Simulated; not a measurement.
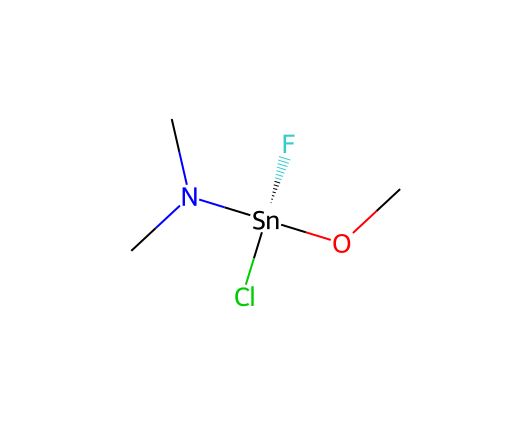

Figure made from data computed with an electronic-structure code.

A structural formula.

> Transcribe the drawing into SMILES.

C[O][Sn@@]([F])([Cl])[N](C)C

> What is the molecular formula?

C3H9ClFNOSn.

> An optimisation with PBE0-D4/def2-TZVP gave a structure of which point group?

C1.

Run time: the PBE0-D4/def2-TZVP relaxation behind this (17 atoms in its input) took 22 s (wall time) on one NVIDIA H100 GPU, with 3 threads (processor not recorded). The GPU was shared with other jobs. The program was a development build.
